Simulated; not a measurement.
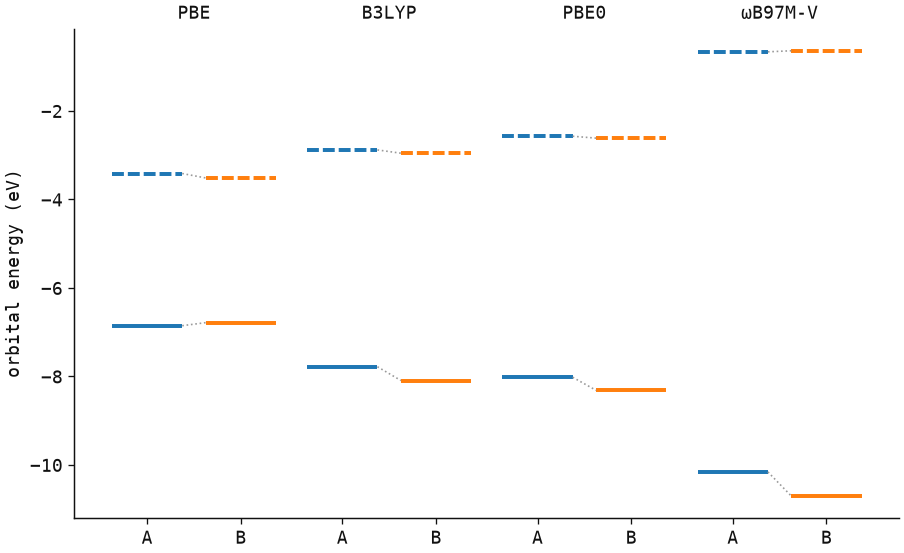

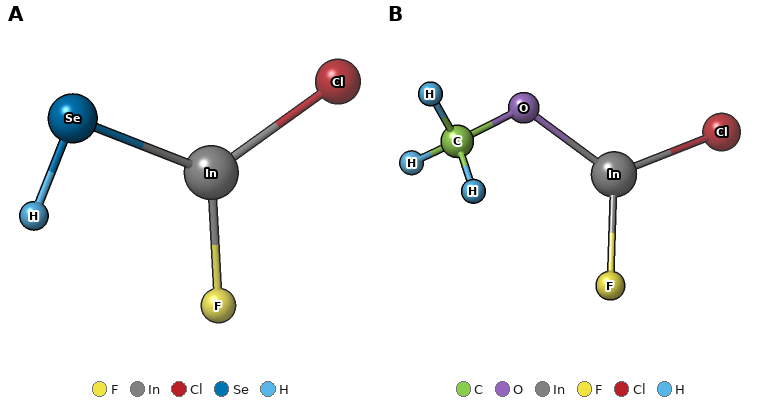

One change: A, InHSeClF (SMILES [F][In]([Cl])[SeH]), becomes B, CH₃ClFInO (SMILES C[O][In]([F])[Cl]). SeH on In is replaced by CH₃O (bound through O). HOMO (solid) and LUMO (dashed) computed in def2-TZVPP at PBE0-D4/def2-TZVP geometries, both minima by their frequencies, gas phase.

**What does the change do to HOMO and LUMO?**

PBE: the HOMO rises by 0.07 eV, the LUMO falls by 0.10 eV, and the separation goes from 3.44 to 3.27 eV. B3LYP: the HOMO falls by 0.31 eV, the LUMO falls by 0.07 eV, and the separation goes from 4.90 to 5.14 eV. PBE0: the HOMO falls by 0.30 eV, the LUMO falls by 0.04 eV, and the separation goes from 5.45 to 5.70 eV. ωB97M-V: the HOMO falls by 0.55 eV, the LUMO rises by 0.02 eV, and the separation goes from 9.50 to 10.06 eV.

**Do the functionals agree on the effect?**

Not on every direction; the HOMO shift lies between −0.55 and 0.07 eV and the LUMO shift between −0.10 and 0.02 eV, while the separations themselves differ by up to 6.8 eV between functionals.

Caveats: core potentials past krypton; spin-orbit coupling is left out, and with In it can shift these values; one conformer of each flexible molecule.
